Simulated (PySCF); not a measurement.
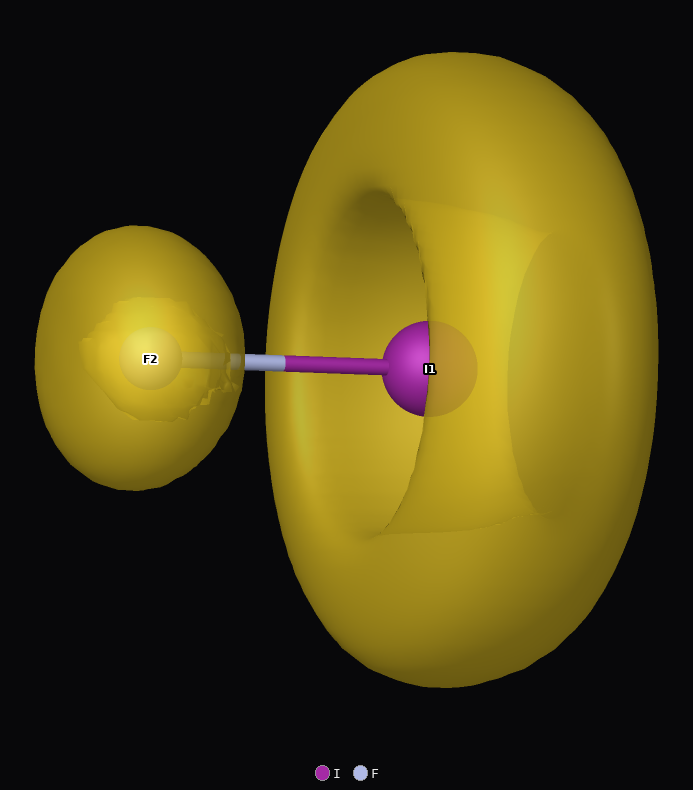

Figure. IF. Isosurface of the ELF at 0.75 (yellow), seen from one side. Core shells and regions of very low density are left out.

Core potentials replace the inner electrons of I.

Theory: PySCF 2.14.0, PBE0/cc-pVTZ(-PP), non-relativistic Hamiltonian with scalar-relativistic core potentials where named, at a bond length of 1.924 Å.

```xyz
2

I     0.0000    0.0000   -0.2505
F     0.0000    0.0000    1.6735
```

What do the ELF domains correspond to?

The ELF exceeds this value in one ring or bowl of non-bonding electrons around I and one region wrapped around F (its lone pairs, merged into a ring or cap).

Values along some short contacts:
I–F (1.92 Å): the ELF peaks at about 0.80 in the valence shell of F, 0.6 Å from its nucleus, and drops to about 0.15 between the two atoms.
